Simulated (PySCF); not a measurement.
```xyz
20

Ga    0.4640   -0.0813   -2.0128
N     0.4024   -0.0653    0.1468
C     1.4590   -0.9789    0.5885
C     0.6936    1.2932    0.6084
C    -0.8951   -0.5604    0.6507
C    -2.1049    0.2496    0.2355
H     1.4950   -1.0343    1.6920
H     2.4290   -0.6333    0.2093
H     1.2678   -1.9833    0.1854
H    -0.0589    1.9934    0.2264
H     0.7094    1.3412    1.7129
H     1.6737    1.6022    0.2203
H    -0.9978   -1.5900    0.2755
H    -0.8363   -0.6204    1.7558
H    -3.0105   -0.2452    0.6151
H    -2.1860    0.3194   -0.8586
H    -2.0930    1.2696    0.6460
H     2.0354    0.0558   -2.1824
H    -0.4044    1.1946   -2.3679
H    -0.1800   -1.5125   -2.2478
```

Geometry: PBE0-D3(BJ)/def2-SVP.

The calculation used PBE0/def2-SVPD, SCF density, gas phase (PySCF 2.14.0).

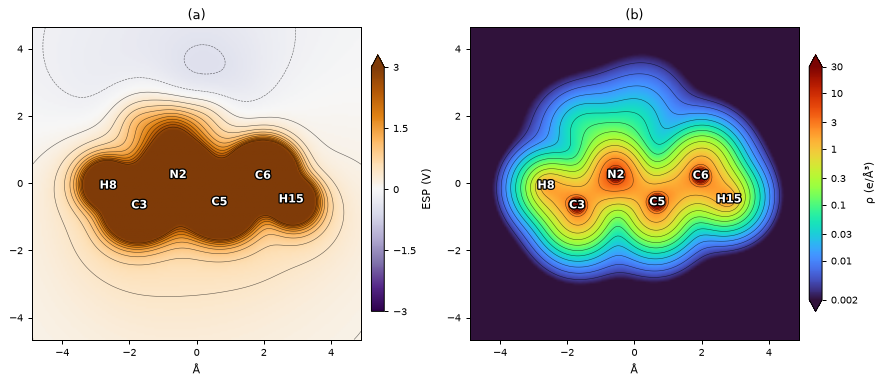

C$_{4}$H$_{14}$GaN (Ga(NMe2Et)H3). (a) molecular electrostatic potential; (b) total electron density on the plane of atoms C5, C6 and H15.

> Interpret the plot.

The section cuts through N, C and H sites.
C–N (1.47 Å): ρ is about 1.9 e/Å³ halfway.
C–C (1.51 Å): ρ at the midpoint is about 1.7 e/Å³.
C–H (1.10 Å): ρ at the midpoint is about 2 e/Å³.
Outside the dense part of the molecule the potential is most negative (−0.5 V) near H19, which lies off the plane.

The TDDFT PBE0/def2-SVPD run behind this (20 atoms in its input) took 3.3 min of wall time on one thread of Intel Xeon at 2.5 GHz, with a peak memory of 1.1 GiB. The host was shared, so the time is rough.
